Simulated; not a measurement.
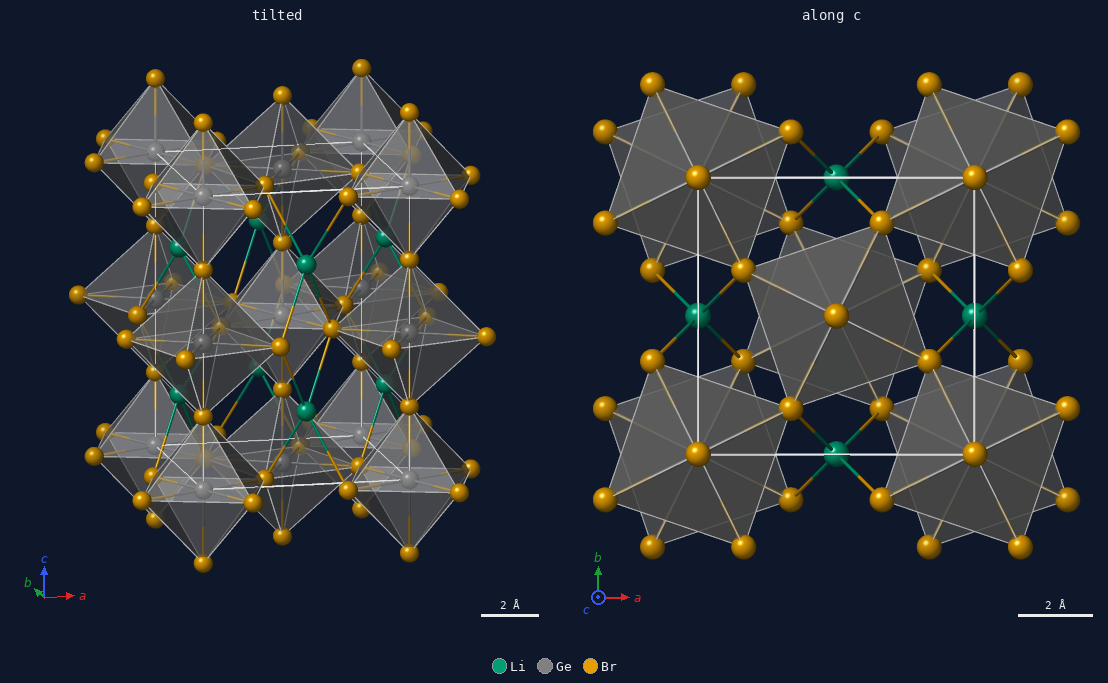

Structure drawing (polyhedral), viewed slightly off an axis and along the c axis. The edges of the conventional unit cell are marked. Some atoms of the next cells are drawn as well. Cell: a = 7.56 Å, b = 7.56 Å, c = 10.73 Å, α = 90.00°, β = 90.00°, γ = 90.00°.

The initial geometry was a structure type filled with these elements by a generator (whether the compound takes this form wasn't checked). Earlier steps of the study, as a rule a relaxation of our own, may have changed the cell and positions, so they can lie some per cent off the listed ones. The program was used for an electronic-structure calculation on it.

Question: State composition, symmetry and coordination.

Answer: The stoichiometry is LiGeBr₃. The symmetry is that of I4/mcm (No. 140), on a body-centred tetragonal lattice. The cell comprises 4 formula units: 4 Li, 4 Ge, 12 Br. Counting atoms within bonding range gives coordination numbers of Li 4, Ge 6 and Br 2 to 4 (mean 3.3).

All computed values are from the program, DFT PBE, scalar-relativistic, plane waves, PAW. Settings: cutoff 420 eV, k-points about 0.20 Å⁻¹ apart, Gaussian smearing of 0.02 eV, no spin polarisation.

Question: Is the electronic structure metallic or gapped?

Answer: A semiconductor at this level, with a gap of 0.99 eV, direct.

Question: State the Bader charges by element.

Answer: Li +0.94 e; Ge +0.96 e; Br -0.64 e.

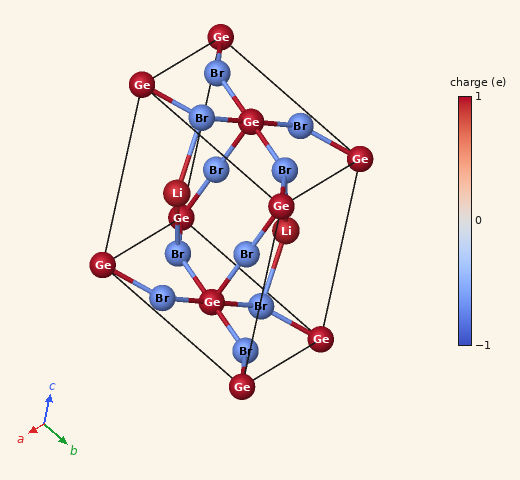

The atoms coloured by those charges. The run's cell of 10 atoms is drawn in a reduced setting, so axes and origin can differ from the first picture.

Question: Is the structure in equilibrium?

Answer: Yes. The largest force is 0.01 eV/Å. The pressure is 0.0 GPa, close to zero.

Cost: the PBE single point behind this (10 atoms in its input) needed 7.4 min on one thread of Arm Neoverse N1, with a peak memory of 1.5 GiB. The command was `dft run input.yaml --threads 1 --pin off --max-ram 2560MiB --backend cpu --events-out ev --progress --plain --runs-dir out`. The host was shared with other jobs. The program was a development build.
